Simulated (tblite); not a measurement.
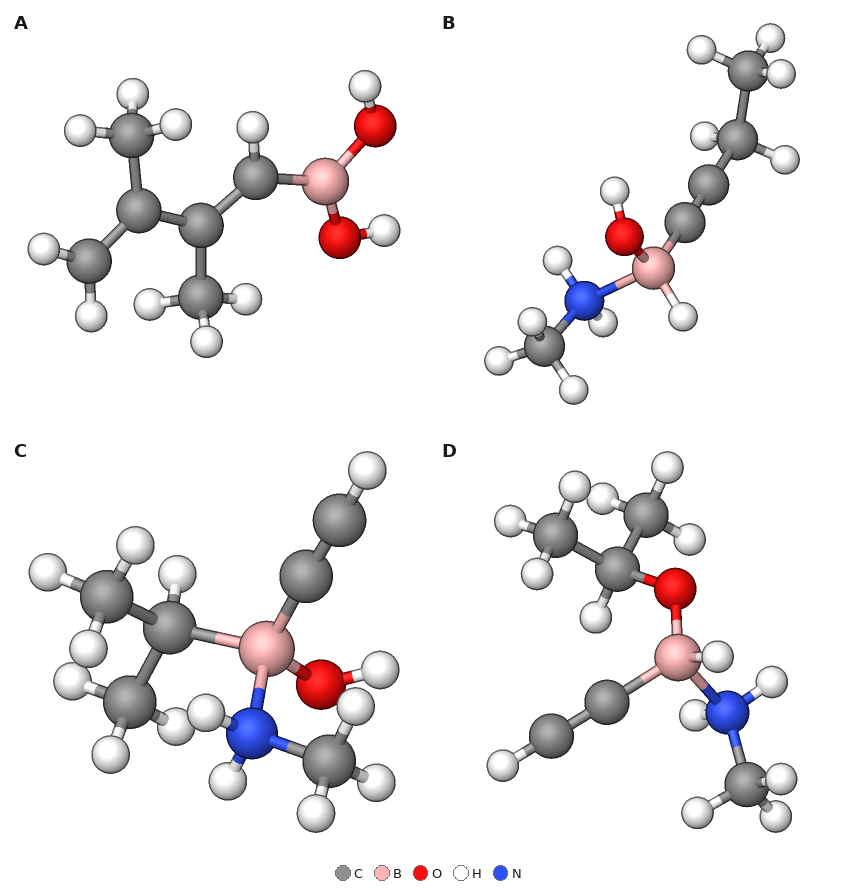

Simulated data, not a measurement (program: tblite).

Which panel belongs to which SMILES?
(1) C#C[B@@-](O)([NH2+]C)C(C)C
(2) CCC#C[B@@H-](O)[NH2+]C
(3) C#C[B@@H-]([NH2+]C)OC(C)C
(4) C=C(C)/C(C)=C/B(O)O

Answer. A is (4), B is (2), C is (1), D is (3).

Cost: 4 timed runs behind this (inputs of 20 to 23 atoms) took 1.1 to 1.6 s of wall time each, on one thread of Arm Neoverse N1. The hosts were shared with other jobs.
